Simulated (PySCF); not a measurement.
## Geometry relaxation of CH₈BSi₂

- system: CH₈BSi₂, multiplicity 2
- method: PBE0-D3(BJ)/def2-SVP geometry optimisation, gas phase (PySCF 2.14.0)

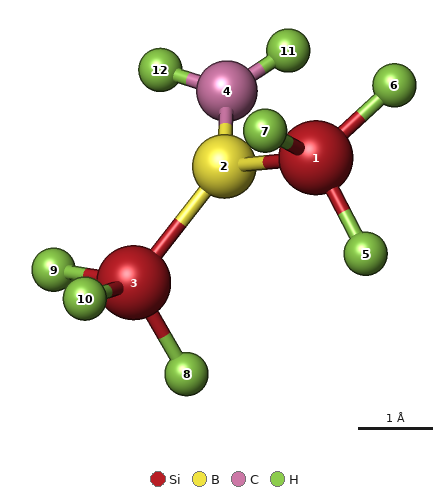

Figure 1. The starting structure (ball-and-stick view, seen at an oblique angle; atoms are numbered from 1 in the order of the input). Bond lengths as drawn: B–C 1.46 Å, B–Si 2.00 to 2.01 Å, C–H 1.05 to 1.11 Å and H–Si 1.45 to 1.49 Å.

**Input**
```
{"job": {"xc": "PBE0", "basis": "def2-SVP", "d3": "d3bj", "grid": 2, "kind": "geom", "shake": 0.01}, "charge": 0, "multiplicity": 2}
Si     1.574921    -0.899692    -0.270777
B      0.043309     0.307499     0.230277
Si    -1.742612    -0.185320    -0.515688
C      0.266676     1.466470     1.081529
H      1.584293    -1.178868    -1.729926
H      2.867376    -0.289503     0.040474
H      1.524686    -2.182172     0.405539
H     -1.835126     0.119936    -1.948956
H     -2.837883     0.529571     0.168568
H     -2.029099    -1.621576    -0.354192
H      1.130045     2.054606     1.135855
H     -0.508096     1.851465     1.774297
```

The first line tells a small driver script what to run in PySCF; the rest is the geometry in Å.

Machine: 1 CPU thread, shared host.

Command:
```bash
OMP_NUM_THREADS=1 python <driver script> task.json out
```

**Log**
```
step   0  E = -646.09919676  max force = 0.037404
step   1  E = -646.10526270  max force = 0.003223
step   2  E = -646.10539949  max force = 0.000821
step   3  E = -646.10542541  max force = 0.000397
step   4  E = -646.10544697  max force = 0.000461
step   5  E = -646.10545998  max force = 0.000460
step   6  E = -646.10548118  max force = 0.000368
step   7  E = -646.10550039  max force = 0.000422
step   8  E = -646.10551405  max force = 0.000315
optimisation converged
```

**Trajectory as extended XYZ (Å, eV, eV/Å), 9 frames, from step=0 to step=8**
```
12
Properties=species:S:1:pos:R:3:forces:R:3 step=0 energy=-17581.25465
Si    1.5749   -0.8997   -0.2708   -0.1867   0.4078  -0.3789
B     0.0433    0.3075    0.2303    0.1340  -0.7854  -0.5620
Si   -1.7426   -0.1853   -0.5157   -0.0986   0.1113   0.2163
C     0.2667    1.4665    1.0815   -1.9234   0.0952   0.9001
H     1.5843   -1.1789   -1.7299   -0.0998  -0.0534  -0.2832
H     2.8674   -0.2895    0.0405    0.6150   0.3175   0.1929
H     1.5247   -2.1822    0.4055   -0.1344  -0.7949   0.4650
H    -1.8351    0.1199   -1.9490    0.0438   0.1278  -0.5502
H    -2.8379    0.5296    0.1686   -0.3212   0.2735   0.1934
H    -2.0291   -1.6216   -0.3542    0.0152  -0.5153   0.0251
H     1.1300    2.0546    1.1359    1.8121   1.0782  -0.1302
H    -0.5081    1.8515    1.7743    0.1441  -0.2622  -0.0882
12
Properties=species:S:1:pos:R:3:forces:R:3 step=1 energy=-17581.41971
Si    1.5659   -0.9190   -0.2625   -0.0389   0.0086  -0.1005
B     0.0168    0.2948    0.2164   -0.0278   0.0597   0.0370
Si   -1.8066   -0.1509   -0.5470    0.0619  -0.0731  -0.0251
C     0.2155    1.4784    1.0989    0.1657  -0.0691  -0.0932
H     1.5413   -1.2370   -1.7301    0.0284  -0.0142   0.0378
H     2.8992   -0.3212    0.0717   -0.0139   0.0008  -0.0062
H     1.4383   -2.2143    0.4773   -0.0180  -0.0079   0.0198
H    -1.8254    0.1932   -2.0072    0.0037  -0.0049   0.0363
H    -2.9277    0.5873    0.1217    0.0296  -0.0181  -0.0027
H    -2.0621   -1.6254   -0.4287   -0.0456   0.0295  -0.0223
H     1.1195    2.1006    1.0707    0.0052   0.0299  -0.0157
H    -0.5123    1.8006    1.8469   -0.1503   0.0587   0.1349
12
Properties=species:S:1:pos:R:3:forces:R:3 step=2 energy=-17581.42344
Si    1.5535   -0.9198   -0.2701    0.0099   0.0145  -0.0218
B     0.0207    0.3061    0.2257    0.0012   0.0422   0.0273
Si   -1.7914   -0.1605   -0.5475    0.0116  -0.0166   0.0117
C     0.2196    1.4898    1.1097   -0.0158  -0.0195   0.0042
H     1.5236   -1.2465   -1.7336    0.0040  -0.0103   0.0075
H     2.8929   -0.3329    0.0556    0.0080  -0.0040  -0.0057
H     1.4157   -2.2104    0.4780   -0.0139   0.0022   0.0106
H    -1.8047    0.1913   -2.0040    0.0103   0.0043  -0.0010
H    -2.9173    0.5695    0.1180   -0.0100  -0.0024   0.0053
H    -2.0509   -1.6338   -0.4407   -0.0114   0.0066  -0.0117
H     1.1158    2.1239    1.0757   -0.0035  -0.0031  -0.0129
H    -0.5150    1.8105    1.8612    0.0097  -0.0140  -0.0136
12
Properties=species:S:1:pos:R:3:forces:R:3 step=3 energy=-17581.42414
Si    1.5520   -0.9184   -0.2719    0.0098   0.0093   0.0023
B     0.0218    0.3096    0.2285    0.0046   0.0020   0.0033
Si   -1.7878   -0.1625   -0.5467   -0.0059   0.0027   0.0111
C     0.2193    1.4918    1.1127   -0.0193  -0.0008   0.0074
H     1.5176   -1.2567   -1.7321   -0.0026  -0.0067  -0.0014
H     2.8955   -0.3361    0.0460    0.0030  -0.0031  -0.0044
H     1.4084   -2.2030    0.4861   -0.0057   0.0039   0.0069
H    -1.7964    0.1993   -2.0006    0.0063   0.0068  -0.0056
H    -2.9179    0.5603    0.1204   -0.0053  -0.0023   0.0021
H    -2.0483   -1.6360   -0.4529    0.0004  -0.0019  -0.0060
H     1.1125    2.1296    1.0718   -0.0057   0.0016  -0.0014
H    -0.5143    1.8092    1.8668    0.0204  -0.0116  -0.0142
12
Properties=species:S:1:pos:R:3:forces:R:3 step=4 energy=-17581.42473
Si    1.5515   -0.9174   -0.2731    0.0007  -0.0030   0.0149
B     0.0234    0.3124    0.2301    0.0119  -0.0237  -0.0172
Si   -1.7847   -0.1633   -0.5465   -0.0137   0.0137   0.0000
C     0.2190    1.4931    1.1146   -0.0131   0.0147   0.0040
H     1.5076   -1.2774   -1.7276   -0.0065  -0.0020  -0.0034
H     2.9001   -0.3387    0.0294   -0.0024   0.0010  -0.0022
H     1.4031   -2.1903    0.5044    0.0053   0.0030   0.0025
H    -1.7880    0.2182   -1.9957   -0.0009   0.0065  -0.0015
H    -2.9199    0.5465    0.1265    0.0019  -0.0020  -0.0002
H    -2.0431   -1.6381   -0.4753    0.0099  -0.0052  -0.0010
H     1.1053    2.1397    1.0676    0.0005  -0.0020   0.0013
H    -0.5120    1.8023    1.8737    0.0064  -0.0011   0.0028
12
Properties=species:S:1:pos:R:3:forces:R:3 step=5 energy=-17581.42508
Si    1.5513   -0.9177   -0.2722   -0.0068  -0.0101   0.0143
B     0.0239    0.3131    0.2298    0.0050  -0.0236  -0.0148
Si   -1.7835   -0.1623   -0.5479   -0.0090   0.0117  -0.0093
C     0.2177    1.4931    1.1150   -0.0014   0.0101   0.0017
H     1.4982   -1.2968   -1.7215   -0.0058  -0.0001  -0.0018
H     2.9022   -0.3371    0.0155   -0.0029   0.0045  -0.0012
H     1.4050   -2.1800    0.5230    0.0096   0.0016   0.0001
H    -1.7857    0.2386   -1.9922   -0.0058   0.0045   0.0013
H    -2.9219    0.5349    0.1329    0.0039  -0.0014   0.0006
H    -2.0364   -1.6389   -0.4968    0.0100  -0.0040   0.0000
H     1.1016    2.1427    1.0637    0.0014   0.0030   0.0071
H    -0.5101    1.7976    1.8788    0.0019   0.0040   0.0021
12
Properties=species:S:1:pos:R:3:forces:R:3 step=6 energy=-17581.42566
Si    1.5507   -0.9206   -0.2690   -0.0130  -0.0172   0.0114
B     0.0249    0.3129    0.2284   -0.0030  -0.0076  -0.0055
Si   -1.7819   -0.1591   -0.5527    0.0047   0.0065  -0.0189
C     0.2162    1.4924    1.1148    0.0131   0.0029  -0.0025
H     1.4782   -1.3380   -1.7069   -0.0028   0.0014   0.0007
H     2.9040   -0.3310   -0.0134   -0.0023   0.0081  -0.0010
H     1.4165   -2.1614    0.5617    0.0125  -0.0012  -0.0033
H    -1.7872    0.2820   -1.9856   -0.0106   0.0000   0.0044
H    -2.9245    0.5113    0.1474    0.0040  -0.0009   0.0032
H    -2.0216   -1.6388   -0.5420    0.0054  -0.0007   0.0003
H     1.0961    2.1472    1.0622    0.0044  -0.0006   0.0051
H    -0.5089    1.7902    1.8833   -0.0122   0.0093   0.0061
12
Properties=species:S:1:pos:R:3:forces:R:3 step=7 energy=-17581.42618
Si    1.5498   -0.9252   -0.2637   -0.0123  -0.0167   0.0059
B     0.0252    0.3113    0.2268   -0.0148   0.0075   0.0066
Si   -1.7810   -0.1546   -0.5596    0.0158   0.0001  -0.0213
C     0.2145    1.4906    1.1144    0.0217  -0.0062  -0.0033
H     1.4574   -1.3814   -1.6886    0.0010   0.0018   0.0025
H     2.9028   -0.3208   -0.0438   -0.0007   0.0086  -0.0014
H     1.4366   -2.1438    0.6024    0.0097  -0.0028  -0.0046
H    -1.7952    0.3293   -1.9788   -0.0106  -0.0038   0.0045
H    -2.9260    0.4859    0.1638    0.0022  -0.0007   0.0053
H    -2.0058   -1.6362   -0.5915   -0.0018   0.0023  -0.0003
H     1.0950    2.1448    1.0635    0.0027   0.0014   0.0053
H    -0.5107    1.7874    1.8832   -0.0129   0.0085   0.0009
12
Properties=species:S:1:pos:R:3:forces:R:3 step=8 energy=-17581.42655
Si    1.5492   -0.9299   -0.2586   -0.0056  -0.0092   0.0008
B     0.0247    0.3089    0.2259   -0.0149   0.0141   0.0100
Si   -1.7809   -0.1507   -0.5658    0.0162  -0.0036  -0.0132
C     0.2142    1.4883    1.1140    0.0160  -0.0067  -0.0025
H     1.4446   -1.4100   -1.6747    0.0028   0.0009   0.0022
H     2.8996   -0.3107   -0.0638    0.0001   0.0053  -0.0013
H     1.4568   -2.1348    0.6286    0.0039  -0.0023  -0.0031
H    -1.8062    0.3612   -1.9748   -0.0054  -0.0038   0.0023
H    -2.9254    0.4693    0.1761    0.0003  -0.0006   0.0047
H    -1.9970   -1.6327   -0.6255   -0.0054   0.0031  -0.0008
H     1.0976    2.1391    1.0689    0.0016  -0.0012   0.0005
H    -0.5148    1.7892    1.8777   -0.0095   0.0041   0.0003
```

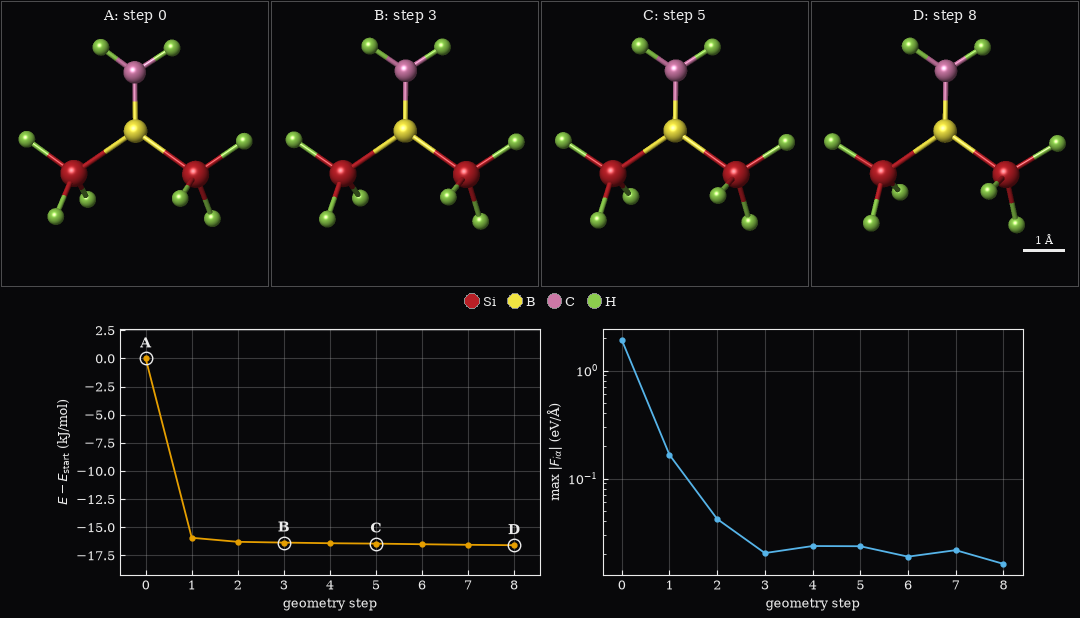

Figure 2. Frames of the relaxation (ball-and-stick view, seen at a tilt) above the curves, on which the letters mark them (steps are counted from 0).

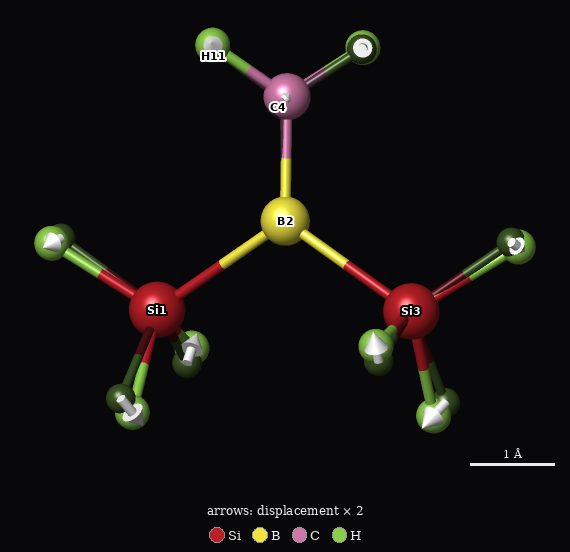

Figure 3. Start (faint) and end (solid) with the displacements as white arrows, magnified 2 times (ball-and-stick view, seen at a tilt). The two geometries are laid on each other by the best rigid fit. The largest moves after the best rigid fit, 0.25 Å, are those of H5 and H10. Largest moves by element: H 0.25 Å, C 0.05 Å, Si 0.02 Å, B 0.01 Å. Distances before and after: C4–H11 1.046 → 1.098 Å, Si1–H7 1.451 → 1.499 Å, Si1–H6 1.463 → 1.498 Å, B2–C4 1.455 → 1.488 Å. Among the angles that change: B2–Si1–H7 112.8° → 107.7°, B2–C4–H11 127.2° → 123.2°, B2–Si3–H8 111.7° → 107.8°. After 8 geometry steps the energy has fallen by 16.6 kJ/mol. The largest force component goes from 1.9 to 0.016 eV/Å. (Atoms are counted from 1 in the order of the input.)

**Key numbers**

| quantity | value |
| --- | --- |
| outcome | converged |
| total energy | −646.105514 hartree |
| ⟨S²⟩ | 0.769 |
| dipole moment | 1.56 D |
| point group | C2 |
| wall time | 69 s |
| peak memory | 0.54 GiB |

Hardware: one thread of Arm Neoverse V2. The machine was shared with other jobs.
